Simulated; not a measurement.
# Phonon branches of LiCl

A single layer of LiCl with a square cell, 2.7 Å from its lowest to its highest nuclei, with a = 3.410 Å in the plane. The phonons were computed with LDA by density-functional perturbation theory on 4 × 4 × 1 wavevectors (a plane-wave cutoff of 420 eV and 8 × 8 × 1 k-points). The density of states is smoothed a little.

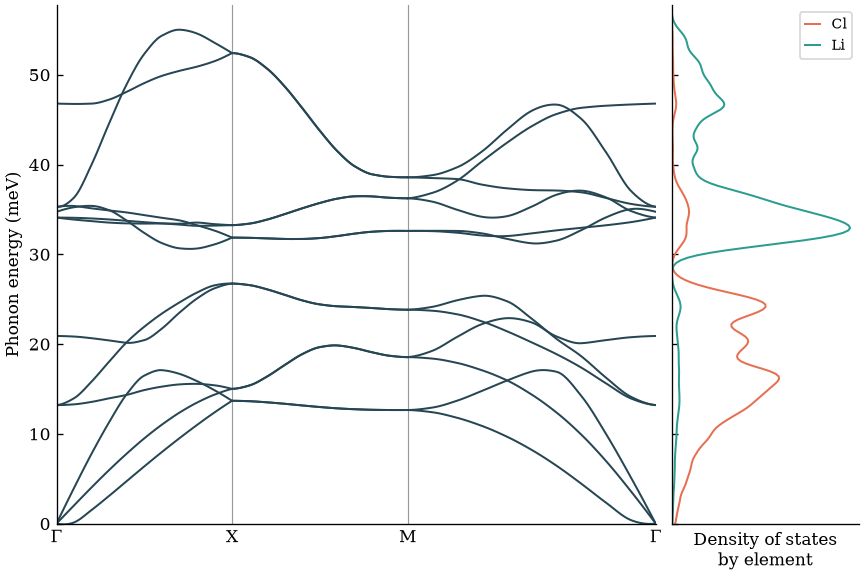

With four atoms in the primitive cell there are 12 branches, three of them acoustic. The highest frequency on these lines is 55.0 meV, between X and Γ, about 30 % of the way from X. A gap from 26.7 to 30.6 meV parts the lower 6 branches from the upper 6. Cl has most of the kinetic energy under the gap (about 90 %), Li over it (about 90 %). With these modes the heat capacity at 300 K is 90 % of the Dulong–Petit value. The zero-point energy comes to 41 meV per atom. The long-range electric field of polar modes is left out.

Run time: 1.7 min on 8 threads of Arm Neoverse V1, shared host (DFPT phonons, LDA, LiCl, 4 atoms, k-mesh 8×8×1, cutoff 420 eV, q-mesh 4×4×1).
